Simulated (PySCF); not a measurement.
Run report: C$_{5}$H$_{3}$F$_{3}$O, excited-state calculation

C$_{5}$H$_{3}$F$_{3}$O, computed with TDDFT CAM-B3LYP/def2-SVPD, vertical, gas phase, core orbitals frozen in the response (PySCF 2.14.0).

The geometry comes from this level: GFN2-xTB. It belongs to a series of runs on one base structure; here: constitutional isomer.

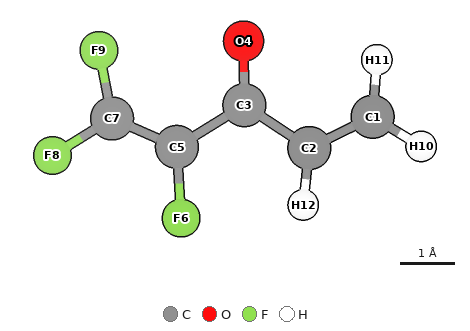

**Figure 1.** The structure as given in the input (ball-and-stick view, seen on its broad side; atoms are numbered from 1 in the order of the input). Bond lengths as drawn: C–C 1.33 to 1.49 Å, C–F 1.31 to 1.35 Å, C–H 1.08 Å and C–O 1.21 Å.

### The input
```
{"job": {"kind": "uv", "xc": "CAM-B3LYP", "basis": "def2-SVPD", "nstates": 8, "ntriplets": 3}, "charge": 0, "multiplicity": 1}
C     -2.436865    -0.262166    -0.382284
C     -1.309925     0.344159    -0.023579
C     -0.025516    -0.373045    -0.088128
O      0.100501    -1.518231    -0.458558
C      1.160036     0.421717     0.345474
F      0.958032     1.692608     0.744890
C      2.416736    -0.038903     0.366523
F      3.463613     0.666802     0.750042
F      2.778231    -1.246622     0.011546
H     -3.391986     0.232022    -0.347004
H     -2.417147    -1.284882    -0.723550
H     -1.294512     1.365855     0.322729
```

The first line tells a small driver script what to run in PySCF; the rest is the geometry in Å.

Machine: 1 CPU thread, shared host.

Command:
```bash
OMP_NUM_THREADS=1 python <driver script> task.json out
```

### The program's output
```
coarse grid: 11640 points
cycle   1  E = -566.0516297235  dE =  1.786e+00  |g| = 1.154e+00  |ddm| = 5.620e+00
cycle   2  E = -565.5729016209  dE =  4.787e-01  |g| = 1.987e+00  |ddm| = 4.511e+00
cycle   3  E = -566.3267969202  dE = -7.539e-01  |g| = 1.941e-01  |ddm| = 3.216e+00
cycle   4  E = -566.3320188672  dE = -5.222e-03  |g| = 1.252e-01  |ddm| = 4.091e-01
cycle   5  E = -566.3350074565  dE = -2.989e-03  |g| = 2.186e-02  |ddm| = 1.686e-01
cycle   6  E = -566.3351196295  dE = -1.122e-04  |g| = 8.057e-03  |ddm| = 4.385e-02
cycle   7  E = -566.3351423028  dE = -2.267e-05  |g| = 2.937e-03  |ddm| = 2.501e-02
cycle   8  E = -566.3351453169  dE = -3.014e-06  |g| = 1.213e-03  |ddm| = 1.113e-02
final grid: 118176 points
cycle   9  E = -566.4285091152  dE = -3.337e-05  |g| = 4.982e-03  |ddm| = 9.147e-02
cycle  10  E = -566.4285063381  dE =  2.777e-06  |g| = 6.538e-03  |ddm| = 1.394e-02
cycle  11  E = -566.4285134301  dE = -7.092e-06  |g| = 7.524e-04  |ddm| = 6.688e-03
cycle  12  E = -566.4285135295  dE = -9.934e-08  |g| = 2.755e-04  |ddm| = 1.446e-03
cycle  13  E = -566.4285135423  dE = -1.286e-08  |g| = 9.448e-05  |ddm| = 4.526e-04
cycle  14  E = -566.4285135445  dE = -2.113e-09  |g| = 1.258e-05  |ddm| = 1.652e-04
cycle  15  E = -566.4285135445  dE = -7.526e-11  |g| = 6.216e-06  |ddm| = 4.579e-05
```

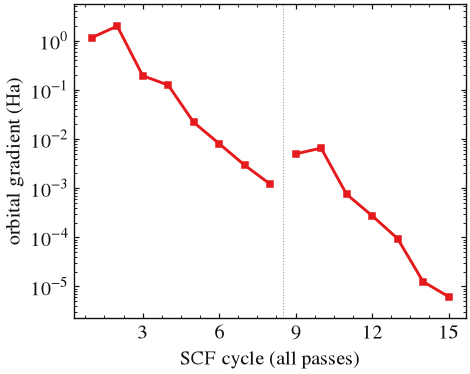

**Figure 2.** Convergence of the self-consistent field: orbital gradient against the SCF cycle. The dotted line marks the change from a coarse to the final integration grid. The first 8 cycles use a coarse grid, the final grid takes over at cycle 9, and the field converges after 15 cycles in all.

```
converged SCF energy = -566.4285135445

Static polarisability (au): isotropic 68.424, principal 40.761 62.513 101.998

Singlet excitations
state   eV       nm        f      main configurations
  1   3.6600    338.8   0.00000   H-1->L 0.97
  2   5.2053    238.2   0.25057   H->L 0.97
  3   5.6339    220.1   0.23266   H-2->L 0.97
  4   6.9806    177.6   0.00717   H->L+1 0.56, H-1->L+2 0.09, H->L+4 0.09
  5   7.0470    175.9   0.00052   H-3->L 0.55, H-1->L+2 0.25, H->L+1 0.10
  6   7.2751    170.4   0.00073   H-1->L+2 0.63, H-3->L 0.32
  7   7.6615    161.8   0.00305   H->L+4 0.47, H->L+1 0.25, H->L+5 0.16
  8   7.8640    157.7   0.00073   H-1->L+1 0.81

Triplet excitations (Tamm-Dancoff, eV): 3.2101 3.2843 3.5449
```

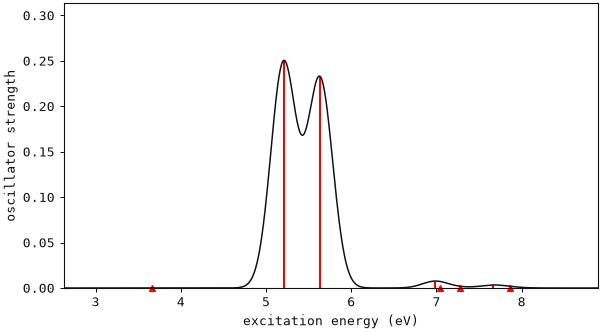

**Figure 3.** Computed excitations as sticks (degenerate states added up, dark ones marked on the axis), with a Gaussian envelope of 0.35 eV full width at half maximum, scaled to the tallest. Of the 8 states the lowest lies at 3.66 eV (f = 0.000); the strongest line is at 5.21 eV, or 238 nm (f = 0.251).

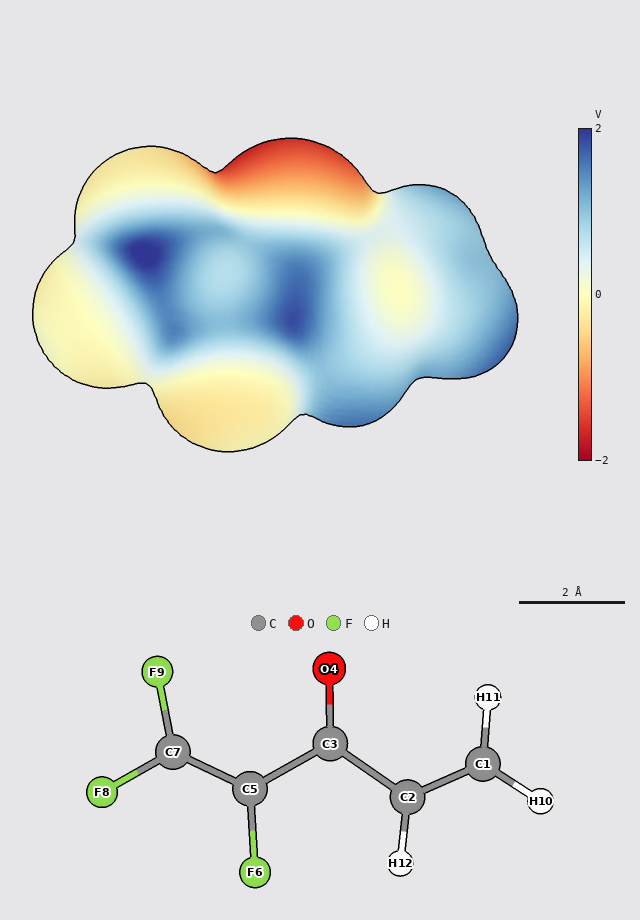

**Figure 4.** The electrostatic potential painted on the density surface at 0.004 e/bohr³, seen at a tilt; the colour scale runs from red (negative) to blue (positive). The bare structure is drawn below in the same view. A positive charge is drawn to the negative regions and a negative charge to the positive ones.

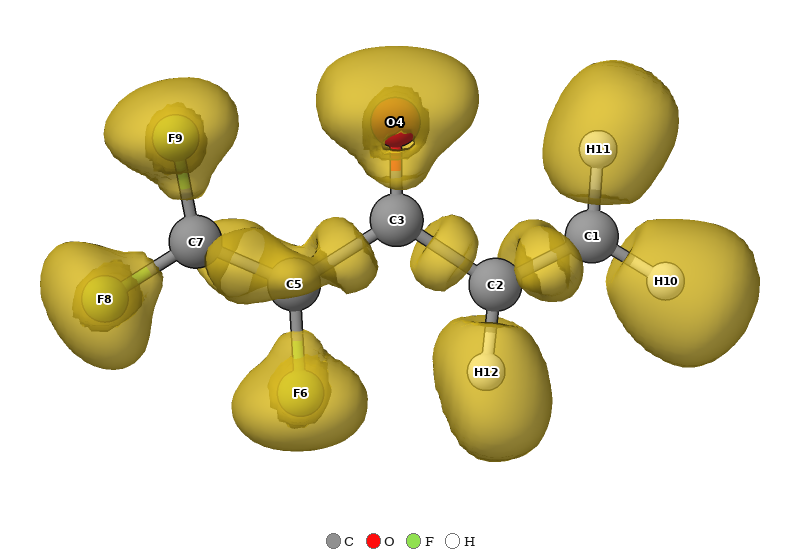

**Figure 5.** Isosurface of the ELF at 0.75 (yellow), seen face on. Core shells and regions of very low density are left out. Along the contacts the grid gives the following. C–O (1.21 Å): the ELF peaks at about 0.90 between the atoms; a multiple bond by its length, whose ELF region spreads away from the axis. C–F (1.31 Å): the ELF peaks at about 0.85 between the atoms, which marks a shared but strongly polarised pair.

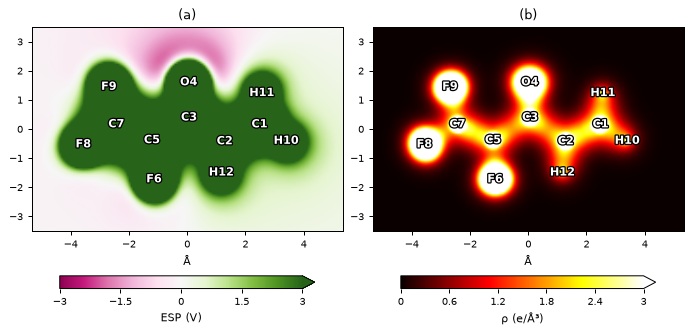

**Figure 6.** (a) electrostatic potential; (b) electron density on the molecular plane. The section cuts through C, O, F and H sites. C–O (1.21 Å): ρ is about 3.3 e/Å³ halfway. C–C (1.33 Å): ρ at the midpoint is about 2.3 e/Å³. C–H (1.08 Å): ρ is about 2 e/Å³ halfway. C–C (1.47 Å): ρ at the midpoint is about 1.9 e/Å³.

### Summary

```csv
quantity,value
outcome,converged
total energy,−566.428514 hartree
HOMO,−9.45 eV
LUMO,−1.57 eV
dipole moment,2.28 D
mean polarisability,68.42 a.u.
lowest singlet excitation,3.66 eV
wall time,3 min
peak memory,0.95 GiB
```

Hardware: one thread of Intel Xeon at 2.5 GHz. The machine was shared with other jobs.
